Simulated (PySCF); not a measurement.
The calculation's input:

```
{"job": {"kind": "uv", "xc": "CAM-B3LYP", "basis": "def2-SVPD", "nstates": 8, "ntriplets": 3}, "charge": 0, "multiplicity": 1}
C      2.472052     0.097046     0.083153
Si     0.679408    -0.336055    -0.323497
C      0.032702    -1.533438     0.960457
N     -0.395033    -2.240255     1.753918
S     -0.490279     1.468266    -0.173748
Si    -2.535124     0.818118    -0.338447
H      2.558378     0.512041     1.084291
H      2.856609     0.836388    -0.613388
H      3.107171    -0.782041     0.026482
H      0.457696    -0.971756    -1.621216
H     -2.768187    -0.187720     0.685855
H     -2.711265     0.265538    -1.676628
H     -3.268516     2.054354    -0.136510
```

Command:

```sh
OMP_NUM_THREADS=1 python probes_run.py task.json out
```

Geometry: GFN2-xTB.

Level of theory: CAM-B3LYP/def2-SVPD, SCF density, gas phase in PySCF.

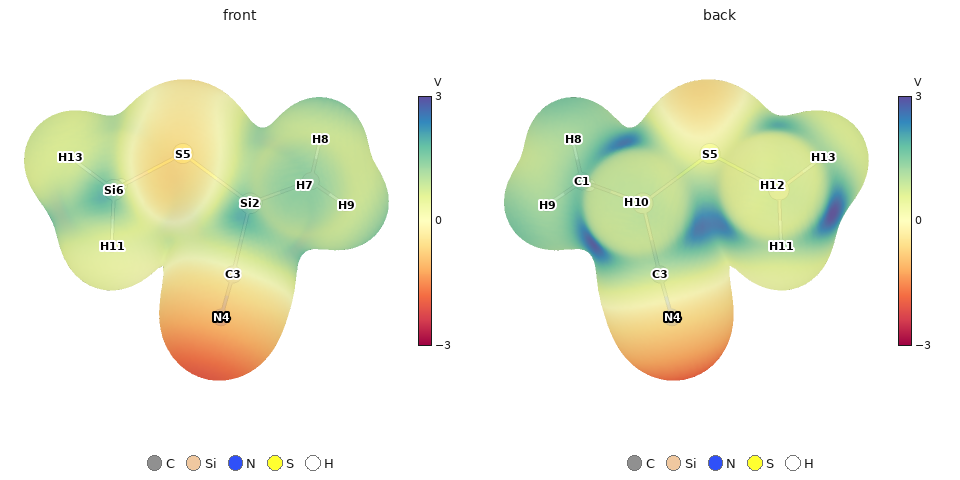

C2H7NSSi2. The molecular electrostatic potential painted on the density surface at 0.004 e/bohr³, seen from the front and from behind; the colour scale runs from red (negative) to blue (positive).

### Where is the surface potential most negative and most positive?

The most negative region (about −1.9 V, or −44 kcal/mol for a unit charge) lies over N4, the most positive (about +2.8 V, or +65 kcal/mol for a unit charge) over Si2 and Si6. N4 is a likely acceptor of a hydrogen bond.

Cost: the TDDFT CAM-B3LYP/def2-SVPD run behind this (13 atoms in its input) needed 82 s (wall time) on one thread (processor not recorded).
